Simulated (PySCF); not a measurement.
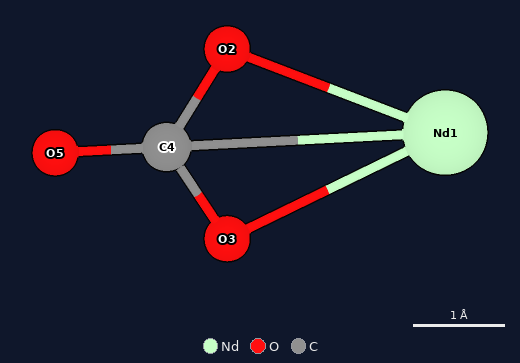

This is the input geometry for a relaxation of NdCO₃. The picture is a ball-and-stick view, seen at a tilt.

All numbers below come from PySCF, RKS PBE0, Nd lcecp-0-SVP with ECP50, O def2-SVP, C def2-SVP; non-relativistic Hamiltonian with scalar-relativistic core potentials; density fitting.

Input
```
mol = gto.M(atom='''
Nd     0.00000     0.00000    -0.92024
O      1.10000    -0.00000     1.52636
O     -1.10000     0.00000     1.52636
C      0.00000     0.00000     2.20636
O      0.00000     0.00000     3.45636''',
    basis={'Nd': 'lcecp-0-SVP', 'O': 'def2-SVP', 'C': 'def2-SVP'},
    ecp={'Nd': 'lcecp-0-SVP'},
    charge=0, spin=0)
mf = dft.RKS(mol, xc='PBE0')
mf.grids.atom_grid = (50, 194)  # f atoms: at least (60, 302), unpruned
mf = mf.density_fit()  # Nd AutoAux, O def2-universal-JKFIT, C def2-universal-JKFIT
mf.conv_tol = 1e-08; mf.max_cycle = 55
mf.kernel(dm0)
# quasi-Newton relaxation in Cartesian coordinates to a largest gradient under 0.00045 Eh/bohr, steps kept in the point group
```

Launched with:
```bash
OMP_NUM_THREADS=2 python run.py
```

> Where does the relaxation end?

Over 7 geometry steps the energy falls by 1.659 eV. Largest force component: 4.5 eV/Å at the start, 0.00087 eV/Å at the end. The atom that moves furthest after the best rigid fit is Nd1 (0.38 Å). Largest moves by element: Nd 0.38 Å, O 0.13 Å, C 0.04 Å. Some distances before and after: Nd1–O2 2.683 → 2.233 Å, Nd1–C4 3.127 → 2.701 Å, O2–C4 1.293 → 1.347 Å, C4–O5 1.250 → 1.204 Å. Bond angles that change, for instance: O2–Nd1–O3 48.4° → 59.6°, O2–Nd1–C4 24.2° → 29.8°, O2–C4–O3 116.6° → 111.0°.

Final geometry:

```xyz
5

Nd    0.0000    0.0000   -0.5374
O     1.1098    0.0000    1.4005
O    -1.1098    0.0000    1.4005
C     0.0000    0.0000    2.1637
O     0.0000    0.0000    3.3679
```

The end point in the same view:

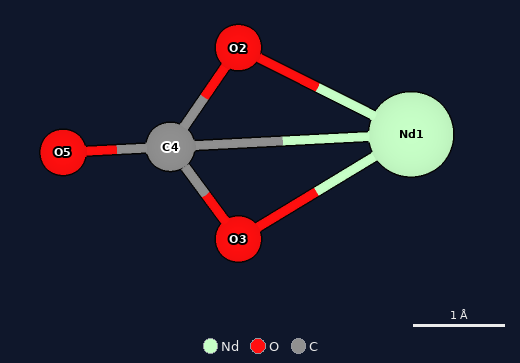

Timing: the PySCF run behind this (5 atoms in its input) took 21 s of wall time on 2 threads of Arm Neoverse V2. The host was shared, so the time is rough.
